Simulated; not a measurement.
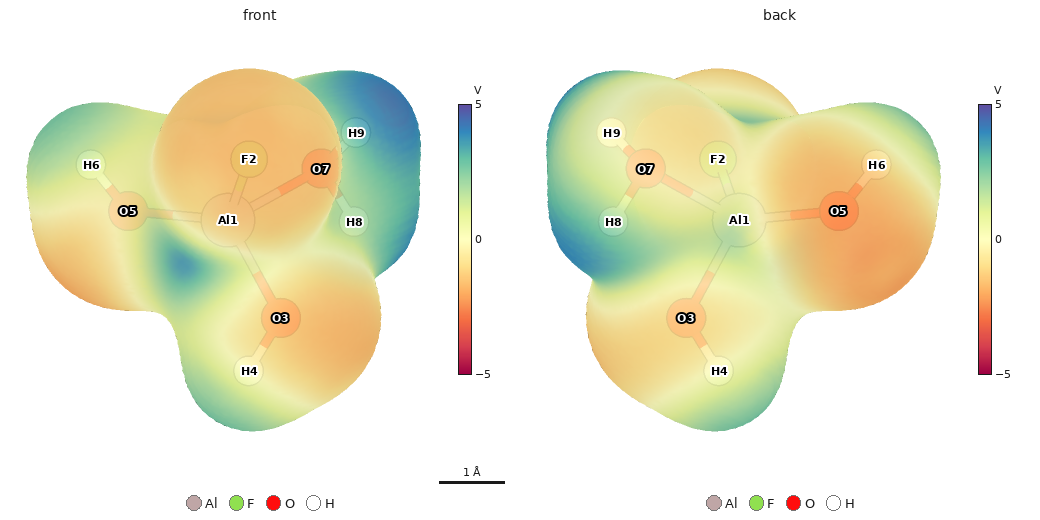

Figure 1: AlFH4O3. The electrostatic potential painted on the density surface at 0.004 e/bohr³, seen from the front and from behind; the colour scale runs from red (negative) to blue (positive).

The calculation used RKS B3LYP-D4/6-31G* in the program.

```xyz
9

Al   -0.0941   -0.0952    0.2749
F    -0.3185   -0.7097    1.8164
O     1.5260    0.0757   -0.3180
H     1.8075   -0.4088   -1.1018
O    -1.3374   -0.3433   -0.8811
H    -2.1883   -0.6867   -0.5845
O     0.0286    1.7908    0.8928
H     0.9328    1.9710    0.5605
H     0.0750    1.7724    1.8655
```

Q: Which sites attract a positive test charge, and which a negative one?

A: A positive charge is drawn to the negative regions and a negative charge to the positive ones. The most negative region (about −2.2 V) lies over O5, the most positive (about +4.3 V) over H9. O5 is a likely acceptor of a hydrogen bond.

The B3LYP-D4/6-31G* relaxation behind this (9 atoms in its input) took 2.2 min of wall time on 2 threads of AMD EPYC (Zen 3), with a peak memory of 0.18 GiB. The host was shared, so the time is rough. The program was a development build.
